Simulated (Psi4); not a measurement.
**C4H8O (butyraldehyde): revPBE/6-31G(d) (spherical functions)**

What is the energy change on altering one bond length of C4H8O (butyraldehyde) at revPBE/6-31G* (spherical functions)? 

Program for the calculation: Psi4 1.11.

## Step 1: The molecule

C4H8O: 13 atoms, total charge 0, spin state singlet. As SMILES, `CCCC=O`. The shape is that of a PBE0-D4/def2-TZVP optimisation.

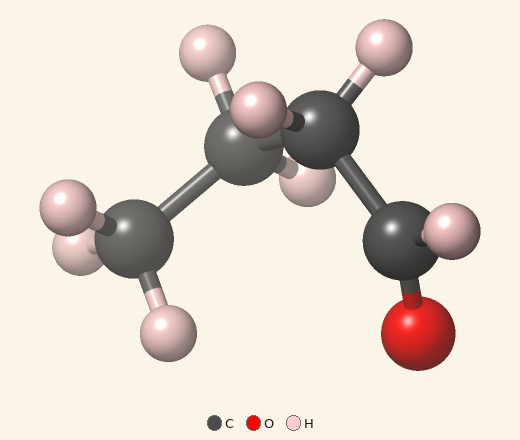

The structure, seen from a chosen angle (carbon dark grey, oxygen red, hydrogen pink).

## Step 2: Energy and forces at revPBE/6-31G(d) (spherical functions)

The input, c4h8o.py:

```python
import psi4

psi4.set_memory('1600 MB')
psi4.set_num_threads(1)
psi4.core.set_output_file('output.dat', False)

mol = psi4.geometry("""
0 1
C
C 1 1.52001
C 2 1.517696 1 113.02975
C 3 1.499387 2 115.10158 1 72.46232
O 4 1.200628 3 125.15353 2 5.65247
H 1 1.092007 2 111.05976 3 179.18224
H 1 1.094131 6 107.5917 2 121.75519
H 1 1.091278 6 107.76916 7 116.39433
H 2 1.093918 3 108.7428 4 -165.40542
H 2 1.093575 9 106.76603 3 -117.16881
H 3 1.098559 4 107.36013 5 130.7725
H 3 1.099294 11 104.57945 4 -111.94206
H 4 1.113016 5 120.20493 3 -178.8833
units angstrom
symmetry c1
no_reorient
no_com
""")

psi4.set_options({
    'basis': '6-31G*',
    'reference': 'rks',
    'puream': True,
    'e_convergence': 1e-09,
    'd_convergence': 1e-08,
    'scf_type': 'pk',
    'dft_radial_points': 99,
    'dft_spherical_points': 590,
})

result, w = psi4.gradient('revpbe', return_wfn=True)
psi4.oeprop(w, 'MAYER_INDICES', 'QUADRUPOLE', 'LOWDIN_CHARGES')
print('gradient / Eh bohr^-1')
print(result.np.round(6))
print(f'energy = {w.energy():.10f} Eh')
```

Launch:

```console
$ python c4h8o.py
```

output.dat, shortened:

```text
[...]
  Running in c1 symmetry.
[...]
  Nuclear repulsion =  176.442060051352883
[...]
  Multiplicity = 1
[...]
  Nalpha       = 20
  Nbeta        = 20
[...]
    Number of basis functions: 86
[...]
   @RKS iter   1:  -231.91504515660282   -1.43290e-01   1.09475e-02 ADIIS/DIIS
[...]
   @RKS iter  13:  -232.37737647054925   -3.41061e-12   4.22383e-09 DIIS
[...]
    Orbital Energies [Eh]
    ---------------------
    Doubly Occupied:
       1A    -18.775622     2A     -9.981249     3A     -9.908697
       4A     -9.898253     5A     -9.882642     6A     -0.958991
       7A     -0.725477     8A     -0.645799     9A     -0.555254
      10A     -0.488096    11A     -0.436177    12A     -0.413012
      13A     -0.382624    14A     -0.363818    15A     -0.352144
      16A     -0.329398    17A     -0.299239    18A     -0.296114
      19A     -0.290918    20A     -0.198753
[...]
  @RKS Final Energy:  -232.37737647054925
   => Energetics <=
    Nuclear Repulsion Energy =            176.4420600513528825
    One-Electron Energy =                -663.2894870440742352
    Two-Electron Energy =                 287.7096241137936659
    DFT Exchange-Correlation Energy =     -33.2395735916215571
    Empirical Dispersion Energy =           0.0000000000000000
    VV10 Nonlocal Energy =                  0.0000000000000000
    Total Energy =                       -232.3773764705492511
[...]
  -Total Gradient:
     Atom            X                  Y                   Z
    ------   -----------------  -----------------  -----------------
       1        0.000162512420    -0.000716641322     0.003453501823
       2        0.000515279255    -0.003011713225    -0.001322369216
       3        0.004404519648     0.001606169296    -0.002500490320
       4        0.020789414372     0.013337027999    -0.009995944998
       5       -0.036499070526    -0.015115465435     0.014947781502
       6        0.000125281737    -0.007407277293     0.003222105283
       7        0.006106081533     0.003511909609     0.003309045655
       8       -0.005950615251     0.003168475678     0.003066139735
       9        0.006134816838    -0.004225420521    -0.002654333669
      10       -0.005937565339    -0.004067816408    -0.002732955628
      11        0.006233189394     0.004187716038     0.002388131757
      12        0.002506399364    -0.000176138753    -0.007643656247
[...]
 Multipole Moments:
 ------------------------------------------------------------------------------------
     Multipole            Electronic (a.u.)      Nuclear  (a.u.)        Total (a.u.)
 ------------------------------------------------------------------------------------
 L = 1.  Multiply by 2.5417464519 to convert [e a0] to [Debye]
 Dipole X            :          4.4181101           -5.2597369           -0.8416269
 Dipole Y            :         -2.7512120            2.6274956           -0.1237164
 Dipole Z            :          1.7319091           -1.4304560            0.3014531
 Magnitude           :                                                    0.9025051
 L = 2.  Multiply by 1.3450342976 to convert [e a0^2] to [Debye ang]
 Quadrupole XX       :       -172.0537374          146.1159024          -25.9378350
 Quadrupole XY       :         84.3311557          -83.4918027            0.8393530
[...]
```

The script printed:

```text
gradient / Eh bohr^-1
[[ 0.000163 -0.000717  0.003454]
 [ 0.000515 -0.003012 -0.001322]
 [ 0.004405  0.001606 -0.0025  ]
 [ 0.020789  0.013337 -0.009996]
 [-0.036499 -0.015115  0.014948]
 [ 0.000125 -0.007407  0.003222]
 [ 0.006106  0.003512  0.003309]
 [-0.005951  0.003168  0.003066]
 [ 0.006135 -0.004225 -0.002654]
 [-0.005938 -0.004068 -0.002733]
 [ 0.006233  0.004188  0.002388]
 [ 0.002506 -0.000176 -0.007644]
 [ 0.001406  0.008907 -0.003534]]
energy = -232.3773764705 Eh
```

It took 21 s on 1 thread of AMD EPYC 9R45 (Zen 5), shared host; peak memory 0.87 GiB.

## Step 3: The distorted shape: the energy at revPBE/6-31G(d) (spherical functions)

The input, job.inp:

```
memory 1600 mb

molecule geom {
  C
  C 1 R2
  C 2 R3 1 A3
  C 3 R4 2 A4 1 D4
  O 4 R5 3 A5 2 D5
  H 1 R6 2 A6 3 D6
  H 1 R7 6 A7 2 D7
  H 1 R8 6 A8 7 D8
  H 2 R9 3 A9 4 D9
  H 2 R10 9 A10 3 D10
  H 3 R11 4 A11 5 D11
  H 3 R12 4 A12 5 D12
  H 4 R13 5 A13 3 D13

  R2 = 1.52001
  R3 = 1.517696
  A3 = 113.02975
  R4 = 1.499387
  A4 = 115.10158
  D4 = 72.46232
  R5 = 1.200628
  A5 = 125.15353
  D5 = 5.65247
  R6 = 1.092007
  A6 = 111.05976
  D6 = 179.18224
  R7 = 1.094131
  A7 = 107.5917
  D7 = 121.75519
  R8 = 1.091278
  A8 = 107.76916
  D8 = 116.39433
  R9 = 1.093918
  A9 = 108.7428
  D9 = -165.40542
  R10 = 1.093575
  A10 = 106.76603
  D10 = -117.16881
  R11 = 1.9774
  A11 = 107.36014
  D11 = 130.77248
  R12 = 1.099294
  A12 = 105.66756
  D12 = -118.02933
  R13 = 1.113016
  A13 = 120.20493
  D13 = -178.8833
  symmetry c1
}

set {
  basis 6-31G*
  puream true
  e_convergence 1e-09
  d_convergence 1e-08
  scf_type pk
  dft_radial_points 99
  dft_spherical_points 590
}

energy_value, wavefunction = energy("revpbe", return_wfn=True)
print_variables()
```

Launch:

```console
$ psi4 -i job.inp -o job.out -n 1
```

job.out, shortened:

```text
[...]
  Running in c1 symmetry.
[...]
  Nuclear repulsion =  173.753083670839771
[...]
  Multiplicity = 1
[...]
  Nalpha       = 20
  Nbeta        = 20
[...]
    Number of basis functions: 86
[...]
   @RKS iter   1:  -231.64759351027661   -7.47289e-02   1.17865e-02 DIIS/ADIIS
[...]
   @RKS iter  14:  -232.26840687333276   -5.40012e-12   4.38791e-09 DIIS
[...]
    Orbital Energies [Eh]
    ---------------------
    Doubly Occupied:
       1A    -18.785674     2A     -9.989133     3A     -9.960870
       4A     -9.911572     5A     -9.886580     6A     -0.968342
       7A     -0.727774     8A     -0.645186     9A     -0.561948
      10A     -0.484509    11A     -0.437930    12A     -0.408746
      13A     -0.386052    14A     -0.369676    15A     -0.349492
      16A     -0.323738    17A     -0.307386    18A     -0.299318
      19A     -0.254776    20A     -0.208169
[...]
  @RKS Final Energy:  -232.26840687333276
   => Energetics <=
    Nuclear Repulsion Energy =            173.7530836708397715
    One-Electron Energy =                -657.6394026000697295
    Two-Electron Energy =                 284.6882697129296957
    DFT Exchange-Correlation Energy =     -33.0703576570324955
    Empirical Dispersion Energy =           0.0000000000000000
    VV10 Nonlocal Energy =                  0.0000000000000000
    Total Energy =                       -232.2684068733327649
[...]
 Multipole Moments:
 ------------------------------------------------------------------------------------
     Multipole            Electronic (a.u.)      Nuclear  (a.u.)        Total (a.u.)
 ------------------------------------------------------------------------------------
 L = 1.  Multiply by 2.5417464519 to convert [e a0] to [Debye]
 Dipole X            :          5.2435426           -5.7828568           -0.5393142
 Dipole Y            :         -2.0396212            2.2082541            0.1686329
 Dipole Z            :          2.1041560           -1.7235126            0.3806433
 Magnitude           :                                                    0.6813121
[...]
```

It took 19 s on 1 thread of AMD EPYC 9R45 (Zen 5), shared host; peak memory 0.87 GiB.

## Step 4: Outcome

Level: revPBE/6-31G* (spherical functions).

```
                                                          quantity          value
                                         first shape: total energy  -232.37738 Eh
                                        first shape: dipole moment         2.29 D
                                          first shape: HOMO energy       -5.41 eV
                                          first shape: LUMO energy       -1.30 eV
                                        first shape: HOMO–LUMO gap        4.11 eV
                             first shape: largest force on an atom     2.172 eV/Å
                                     distorted shape: total energy  -232.26841 Eh
                                    distorted shape: dipole moment         1.73 D
                                      distorted shape: HOMO energy       -5.66 eV
                                      distorted shape: LUMO energy       -3.08 eV
                                    distorted shape: HOMO–LUMO gap        2.59 eV
energy change with the C3–H11 bond stretched from 1.099 to 1.977 Å       2.965 eV
```

In words: One bond (distorted shape) is far stretched, which a spin-restricted single reference describes badly; a broken-symmetry solution may lie lower. With the C3–H11 bond stretched from 1.099 to 1.977 Å the energy rises by 2.97 eV (68 kcal/mol). The first shape isn't relaxed at this level, so the change isn't measured from a minimum. A restricted reference can't describe the breaking bond well at this length. The largest force (first shape) is 2.17 eV/Å: the shape isn't a stationary point for this species at this level.
